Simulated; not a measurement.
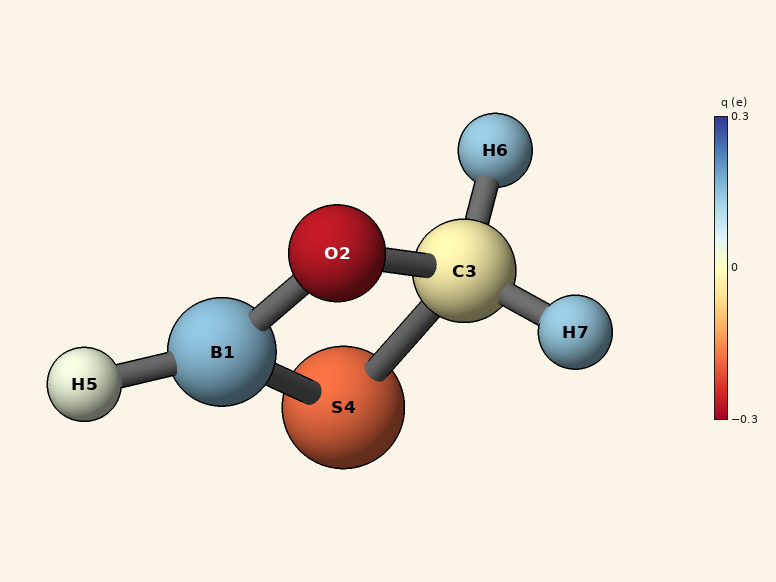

Atoms are coloured by their Mulliken charges. The computed structure is the end point of a PBE0-D4/def2-TZVP optimisation. No frequency run is at hand to confirm it as a minimum. Method: RKS PBE0-D4/def2-TZVP.

List the Mulliken charges.

```csv
atom,value (e)
B1,0.15
O2,−0.27
C3,−0.02
S4,−0.18
H5,0.03
H6,0.14
H7,0.14
```

Mulliken values depend strongly on the basis set and can even reverse the polarity of a bond.

Timing: the PBE0-D4/def2-TZVP relaxation behind this (7 atoms in its input) took 20 s (wall time) on 2 threads of Arm Neoverse V2. The host was shared with other jobs. The program was a development build.
